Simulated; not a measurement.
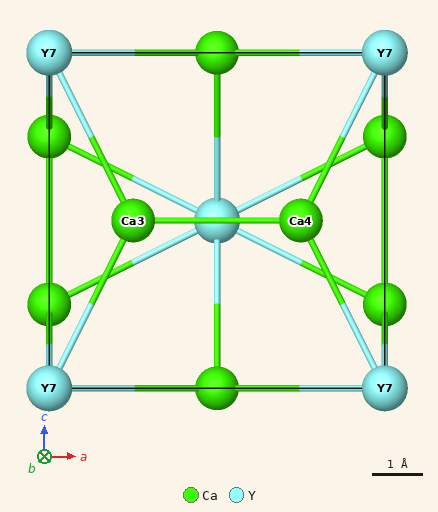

Starting structure of solid Ca3Y (built on the A15 type). The picture is a ball-and-stick view of the cell of the calculation, seen along the b axis.

Case: A15 type (Pm-3n, No. 223).

Computed with DFT r2SCAN, scalar-relativistic, plane waves, PAW.

Input
```yaml
crystal:
  lattice:
    - [6.7819503783, 0.0, 0.0]
    - [0.0, 6.7819503783, 0.0]
    - [0.0, 0.0, 6.7819503783]
  atoms:
    - { symbol: Ca, position: [0.0, 0.5, 0.25] }
    - { symbol: Ca, position: [0.0, 0.5, 0.75] }
    - { symbol: Ca, position: [0.25, 0.0, 0.5] }
    - { symbol: Ca, position: [0.75, 0.0, 0.5] }
    - { symbol: Ca, position: [0.5, 0.75, 0.0] }
    - { symbol: Ca, position: [0.5, 0.25, 0.0] }
    - { symbol: "Y", position: [0.0, 0.0, 0.0] }
    - { symbol: "Y", position: [0.5, 0.5, 0.5] }
basis:
  ecutwfc: 500
kpoints:
  mp_grid: { grid: [6, 6, 6] }
hamiltonian:
  xc: r2scan
scf:
  occupations: { method: gaussian, width: 0.1 }
output:
  forces: true
  stress: true
  eigenvalues: true
relax:
  adjacent_minimum: "off"
  f_tol: 0.01
  max_steps: 80
  cell: { stress_tol: 0.05 }
```

Command:
```bash
dft run input.yaml --threads 1 --pin off --max-ram 3072MiB --backend cpu --events-out ev --progress --plain --runs-dir out
```

**Where does the relaxation end?**

No atom moves by more than 0.005 Å relative to the cell. The drawn cell changes as follows: a = b = c 6.782 → 6.861 Å (+1.2 %); the volume changes by +3.6 %. Near-neighbour distances that change, for instance: Ca1–Y7 3.791 → 3.836 Å, Ca1–Ca2 3.391 → 3.431 Å. The space group stays Pm-3n (No. 223). The energy falls by 3.5 meV per atom in 2 accepted moves (3 points after the start). All forces vanish by symmetry, so only the cell relaxes. The pressure goes from 0.82 to 0.01 GPa. The SCF was repeated once at an unchanged geometry on a basis and grid sized afresh for the cell, which shifted the energy by 0.1 meV per atom at most.

The structure at the end:

```
CELL_PARAMETERS angstrom
6.86135 0.00000 0.00000
0.00000 6.86135 0.00000
0.00000 0.00000 6.86135
ATOMIC_POSITIONS crystal
Ca 0.00000 0.50000 0.25000
Ca 0.00000 0.50000 0.75000
Ca 0.25000 0.00000 0.50000
Ca 0.75000 0.00000 0.50000
Ca 0.50000 0.75000 0.00000
Ca 0.50000 0.25000 0.00000
Y 0.00000 0.00000 0.00000
Y 0.50000 0.50000 0.50000
```

The end point in the same view:

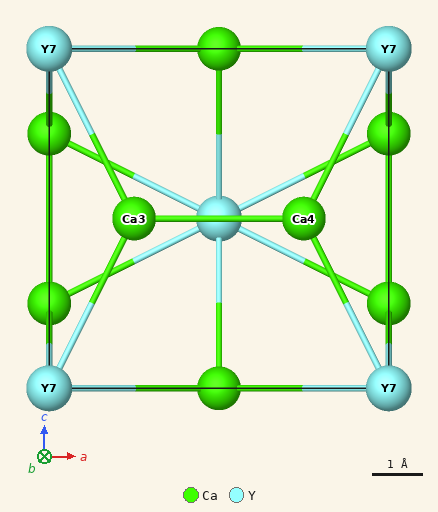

The r2SCAN cell relaxation behind this (8 atoms in its input) needed 2.6 min of wall time on one thread of Arm Neoverse V2, with a peak memory of 1.3 GiB. The host was shared, so the time is rough. The program was a development build.
